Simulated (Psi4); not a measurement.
Interaction calculation of CH₅LiO₂ (part 1 of 3)

System: CH₅LiO₂.
Method: SAPT(DFT)/def2-SVPD, RHF (Psi4 1.11).

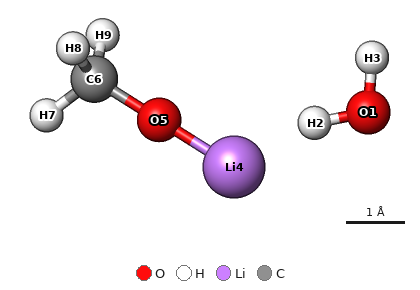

The structure as given in the input (ball-and-stick view, seen at a tilt; atoms are numbered from 1 in the order of the input). Sticks mark near contacts. Bond lengths as drawn: C–H 1.11 Å, C–O 1.37 Å, H–O 0.96 Å and Li–O 1.58 Å.

The input (job.py)
```python
import psi4

psi4.set_memory('1600 MB')
psi4.set_num_threads(1)
psi4.core.set_output_file('ch5lio2.out', False)

geom = psi4.geometry("""
0 1
O     -0.302700     0.200200    -0.140600
H      0.466500     0.548400     0.315300
H     -0.163800    -0.748600    -0.174700
--
0 1
Li     0.962200     1.338420     2.187590
O      2.428660     0.825350     2.452310
C      3.699420     0.380550     2.681810
H      4.427830     1.205640     2.784120
H      3.781160    -0.216640     3.608350
H      4.079030    -0.263720     1.867780
units angstrom
symmetry c1
no_reorient
no_com
""")

psi4.set_options(dict(basis='def2-SVPD', scf_type='df', freeze_core='true', sapt_dft_functional='b3lyp', sapt_dft_grac_shift_a=0.2, sapt_dft_grac_shift_b=0.2))

e = psi4.energy("sapt(dft)")
print('E =', round(e, 9))
for k, v in sorted(psi4.core.scalar_variables().items()):
    print(f'{k:45s} {v:18.10f}')
```

Run on 1 thread of Intel Xeon @ 2.50GHz (Skylake/Cascade Lake), 176 GiB of memory available, shared host.

Launch command:
```bash
python job.py
```

The program's output
```
---------------------------------------------------------
                            SAPT(DFT) Procedure

         ---------------------------------------------------------

Warning! The default value of SAPT_DFT_EXCH_DISP_SCALE_SCHEME has changed from DISP to FIXED. Please be careful comparing results with earlier versions.

  ==> Algorithm <==

   SAPT DFT Functional            B3LYP
   Monomer A GRAC Shift        0.200000
   Monomer B GRAC Shift        0.200000
   Delta HF                        True
   JK Algorithm                      DF

   Required computations:
     HF   (Dimer)
     HF   (Monomer A)
     HF   (Monomer B)
     DFT  (Monomer A)
     DFT  (Monomer B)

   => Loading Basis Set <=

    Name: DEF2-SVPD
    Role: ORBITAL
    Keyword: BASIS

         ---------------------------------------------------------
                         SAPT(DFT): delta HF Dimer
         ---------------------------------------------------------
                                   SCF
                              RHF Reference
                        1 Threads,   1525 MiB Core
         ---------------------------------------------------------

  ==> Geometry <==

    Molecular point group: c1
    Full point group: C1

    Geometry (in Angstrom), charge = 0, multiplicity = 1:

       Center              X                  Y                   Z               Mass
    ------------   -----------------  -----------------  -----------------  -----------------
         O           -0.302700000000     0.200200000000    -0.140600000000    15.994914619570
         H            0.466500000000     0.548400000000     0.315300000000     1.007825032230
         H           -0.163800000000    -0.748600000000    -0.174700000000     1.007825032230
         LI           0.962200000000     1.338420000000     2.187590000000     7.016003436600
         O            2.428660000000     0.825350000000     2.452310000000    15.994914619570
         C            3.699420000000     0.380550000000     2.681810000000    12.000000000000
         H            4.427830000000     1.205640000000     2.784120000000     1.007825032230
         H            3.781160000000    -0.216640000000     3.608350000000     1.007825032230
         H            4.079030000000    -0.263720000000     1.867780000000     1.007825032230

  Running in c1 symmetry.

  Rotational constants: A =      0.65156  B =      0.02993  C =      0.02883 [cm^-1]
  Rotational constants: A =  19533.24603  B =    897.24146  C =    864.15294 [MHz]
  Nuclear repulsion =   82.768895729714458

  Charge       = 0
  Multiplicity = 1
  Electrons    = 30
  Nalpha       = 15
  Nbeta        = 15

  ==> Algorithm <==

  SCF Algorithm Type is DF.
  DIIS enabled.
  MOM disabled.
  Fractional occupation disabled.
  Guess Type is SAD.
  Energy threshold   = 1.00e-08
  Density threshold  = 1.00e-08
  Integral threshold = 1.00e-12

  ==> Primary Basis <==

  Basis Set: DEF2-SVPD
    Blend: DEF2-SVPD
    Number of shells: 52
    Number of basis functions: 118
    Number of Cartesian functions: 124
    Spherical Harmonics?: true
    Max angular momentum: 2

   => Loading Basis Set <=

    Name: (DEF2-SVPD AUX)
    Role: JKFIT
    Keyword: DF_BASIS_SCF

  ==> Integral Setup <==

  DFHelper Memory: AOs need 0.041 GiB; user supplied 1.118 GiB.
  SCF_SUBTYPE=INCORE selected. In-core MEM_DF algorithm will be used.
  Using in-core AOs.

  ==> MemDFJK: Density-Fitted J/K Matrices <==

    J tasked:                   Yes
    K tasked:                   Yes
    wK tasked:                   No
    Memory [MiB]:              1144
    Algorithm:                 Core
    Schwarz Cutoff:           1E-12
    Mask sparsity (%):       4.1655
    Fitting Condition:        1E-10

   => Auxiliary Basis Set <=

  Basis Set: (DEF2-SVPD AUX)
    Blend: DEF2-UNIVERSAL-JKFIT
    Number of shells: 122
    Number of basis functions: 370
    Number of Cartesian functions: 435
    Spherical Harmonics?: true
    Max angular momentum: 4

  Minimum eigenvalue in the overlap matrix is 5.3911571133E-04.
  Reciprocal condition number of the overlap matrix is 6.5169318011E-05.
    Using symmetric orthogonalization.

  ==> Pre-Iterations <==

  SCF Guess: Superposition of Atomic Densities via on-the-fly atomic UHF (no occupation information).

   -------------------------
    Irrep   Nso     Nmo
   -------------------------
     A        118     118
   -------------------------
    Total     118     118
   -------------------------

  ==> Iterations <==

                           Total Energy        Delta E     RMS |[F,P]|

   @DF-RHF iter SAD:  -196.54118991535788   -1.96541e+02   0.00000e+00
   @DF-RHF iter   1:  -197.59262187012186   -1.05143e+00   6.17072e-03 DIIS/ADIIS
   @DF-RHF iter   2:  -197.71532284666407   -1.22701e-01   4.62124e-03 DIIS/ADIIS
   @DF-RHF iter   3:  -197.82694010910535   -1.11617e-01   4.46848e-04 DIIS/ADIIS
   @DF-RHF iter   4:  -197.82848775117071   -1.54764e-03   1.73153e-04 DIIS/ADIIS
   @DF-RHF iter   5:  -197.82870387403500   -2.16123e-04   4.02328e-05 DIIS
   @DF-RHF iter   6:  -197.82871888994120   -1.50159e-05   7.30172e-06 DIIS
   @DF-RHF iter   7:  -197.82871974641557   -8.56474e-07   2.34995e-06 DIIS
   @DF-RHF iter   8:  -197.82871981888684   -7.24713e-08   6.59663e-07 DIIS
   @DF-RHF iter   9:  -197.82871982775401   -8.86718e-09   1.33819e-07 DIIS
   @DF-RHF iter  10:  -197.82871982816937   -4.15355e-10   2.99547e-08 DIIS
   @DF-RHF iter  11:  -197.82871982818858   -1.92131e-11   7.36850e-09 DIIS
  Energy and wave function converged.

  ==> Post-Iterations <==

    Orbital Energies [Eh]
    ---------------------

    Doubly Occupied:

       1A    -20.602783     2A    -20.446933     3A    -11.226563
       4A     -2.433557     5A     -1.367080     6A     -1.217155
       7A     -0.829588     8A     -0.755009     9A     -0.616034
      10A     -0.551670    11A     -0.551333    12A     -0.544432
      13A     -0.543755    14A     -0.356880    15A     -0.356577

    Virtual:

      16A      0.009145    17A      0.049137    18A      0.051702
      19A      0.068084    20A      0.093123    21A      0.134668
      22A      0.158404    23A      0.173176    24A      0.179866
      25A      0.187338    26A      0.195147    27A      0.215516
      28A      0.227644    29A      0.236623    30A      0.247863
      31A      0.269474    32A      0.282310    33A      0.287519
      34A      0.297731    35A      0.301607    36A      0.315544
      37A      0.331054    38A      0.338002    39A      0.356185
      40A      0.407427    41A      0.424065    42A      0.438989
      43A      0.467070    44A      0.477782    45A      0.481565
      46A      0.488551    47A      0.500733    48A      0.514280
      49A      0.532138    50A      0.536113    51A      0.554182
      52A      0.564579    53A      0.594702    54A      0.601405
      55A      0.621904    56A      0.636995    57A      0.656337
      58A      0.684061    59A      0.693358    60A      0.697829
      61A      0.702130    62A      0.720442    63A      0.735943
      64A      0.766116    65A      0.795422    66A      0.821941
      67A      0.852756    68A      0.927356    69A      1.031959
      70A      1.041161    71A      1.054832    72A      1.138570
      73A      1.154114    74A      1.181579    75A      1.189540
      76A      1.288033    77A      1.290816    78A      1.315430
      79A      1.328996    80A      1.396830    81A      1.577811
      82A      1.626445    83A      1.774758    84A      1.840127
      85A      1.845278    86A      1.889678    87A      1.892438
      88A      1.926098    89A      1.940190    90A      1.990916
      91A      2.004465    92A      2.070256    93A      2.180950
      94A      2.231155    95A      2.254784    96A      2.255442
      97A      2.273703    98A      2.324779    99A      2.355674
     100A      2.397974   101A      2.589868   102A      2.695117
     103A      2.748272   104A      2.797316   105A      2.804502
     106A      3.138702   107A      3.297796   108A      3.319761
     109A      3.350406   110A      3.418545   111A      3.451275
     112A      3.462482   113A      3.552248   114A      3.611236
     115A      3.626441   116A      3.993951   117A      4.029006
     118A      4.438088

    Final Occupation by Irrep:
              A
    DOCC [    15 ]
    NA   [    15 ]
    NB   [    15 ]

  @DF-RHF Final Energy:  -197.82871982818858

   => Energetics <=

    Nuclear Repulsion Energy =             82.7688957297144583
    One-Electron Energy =                -436.3965310262232151
    Two-Electron Energy =                 155.7989154683201605
    Total Energy =                       -197.8287198281885821

Computation Completed

Properties will be evaluated at   0.000000,   0.000000,   0.000000 [a0]

Properties computed using the SCF density matrix

 Multipole Moments:

 ------------------------------------------------------------------------------------
     Multipole            Electronic (a.u.)      Nuclear  (a.u.)        Total (a.u.)
 ------------------------------------------------------------------------------------

 L = 1.  Multiply by 2.5417464519 to convert [e a0] to [Debye]
 Dipole X            :       -104.6605373          103.3330969           -1.3274403
 Dipole Y            :        -28.1833637           28.3988798            0.2155161
 Dipole Z            :        -93.7377232           93.6324524           -0.1052708
 Magnitude           :                                                    1.3489355

 ------------------------------------------------------------------------------------

	total time  =          3 seconds =       0.05 minutes

   => Loading Basis Set <=

    Name: DEF2-SVPD
    Role: ORBITAL
    Keyword: BASIS

         ---------------------------------------------------------
                       SAPT(DFT): delta HF Monomer A
         ---------------------------------------------------------
                                   SCF
                              RHF Reference
                        1 Threads,   1525 MiB Core
         ---------------------------------------------------------

  ==> Geometry <==

    Molecular point group: c1
    Full point group: C1

    Geometry (in Angstrom), charge = 0, multiplicity = 1:

       Center              X                  Y                   Z               Mass
    ------------   -----------------  -----------------  -----------------  -----------------
         O           -0.302700000000     0.200200000000    -0.140600000000    15.994914619570
         H            0.466500000000     0.548400000000     0.315300000000     1.007825032230
         H           -0.163800000000    -0.748600000000    -0.174700000000     1.007825032230
      Gh(LI)          0.962200000000     1.338420000000     2.187590000000     7.016003436600
      Gh(O)           2.428660000000     0.825350000000     2.452310000000    15.994914619570
      Gh(C)           3.699420000000     0.380550000000     2.681810000000    12.000000000000
      Gh(H)           4.427830000000     1.205640000000     2.784120000000     1.007825032230
      Gh(H)           3.781160000000    -0.216640000000     3.608350000000     1.007825032230
      Gh(H)           4.079030000000    -0.263720000000     1.867780000000     1.007825032230

  Running in c1 symmetry.

  Rotational constants: A =      0.65156  B =      0.02993  C =      0.02883 [cm^-1]
  Rotational constants: A =  19533.24603  B =    897.24146  C =    864.15294 [MHz]
  Nuclear repulsion =    9.171300754468179

  Charge       = 0
  Multiplicity = 1
  Electrons    = 10
  Nalpha       = 5
  Nbeta        = 5

   => Loading Basis Set <=

    Name: (DEF2-SVPD AUX)
    Role: JKFIT
    Keyword: DF_BASIS_SCF

  Using user-supplied JK object.

Re-using passed JK object instead of rebuilding
  ==> Integral Setup <==

  Minimum eigenvalue in the overlap matrix is 5.3911571133E-04.
  Reciprocal condition number of the overlap matrix is 6.5169318011E-05.
    Using symmetric orthogonalization.

  ==> Iterations <==

                           Total Energy        Delta E     RMS |[F,P]|

   @DF-RHF iter SAD:   -75.45624359613305   -7.54562e+01   0.00000e+00
   @DF-RHF iter   1:   -75.89755427179638   -4.41311e-01   3.65345e-03 DIIS/ADIIS
   @DF-RHF iter   2:   -75.94709017462968   -4.95359e-02   2.34213e-03 DIIS/ADIIS
   @DF-RHF iter   3:   -75.97389097036807   -2.68008e-02   1.89081e-04 DIIS/ADIIS
   @DF-RHF iter   4:   -75.97426541936841   -3.74449e-04   4.07940e-05 DIIS
   @DF-RHF iter   5:   -75.97428677954662   -2.13602e-05   8.87915e-06 DIIS
   @DF-RHF iter   6:   -75.97428837425394   -1.59471e-06   1.74887e-06 DIIS
   @DF-RHF iter   7:   -75.97428844183564   -6.75817e-08   2.95076e-07 DIIS
   @DF-RHF iter   8:   -75.97428844357171   -1.73607e-09   4.39927e-08 DIIS
   @DF-RHF iter   9:   -75.97428844360513   -3.34239e-11   1.13627e-08 DIIS
   @DF-RHF iter  10:   -75.97428844360731   -2.17426e-12   1.55229e-09 DIIS
  Energy and wave function converged.

  ==> Post-Iterations <==

    Final Occupation by Irrep:
              A
    DOCC [     5 ]
    NA   [     5 ]
    NB   [     5 ]

  @DF-RHF Final Energy:   -75.97428844360731

   => Energetics <=

    Nuclear Repulsion Energy =              9.1713007544681791
    One-Electron Energy =                -122.8381083159296452
    Two-Electron Energy =                  37.6925191178541610
    Total Energy =                        -75.9742884436073069

Computation Completed

Properties will be evaluated at   0.000000,   0.000000,   0.000000 [a0]

Properties computed using the SCF density matrix

 Multipole Moments:

 ------------------------------------------------------------------------------------
     Multipole            Electronic (a.u.)      Nuclear  (a.u.)        Total (a.u.)
 ------------------------------------------------------------------------------------
```

Time and hardware: the Psi4 run behind this (9 atoms in its input) needed 66 s (wall time) on one thread of Intel Xeon Platinum 8259CL (Skylake/Cascade Lake). The machine was shared with other jobs.
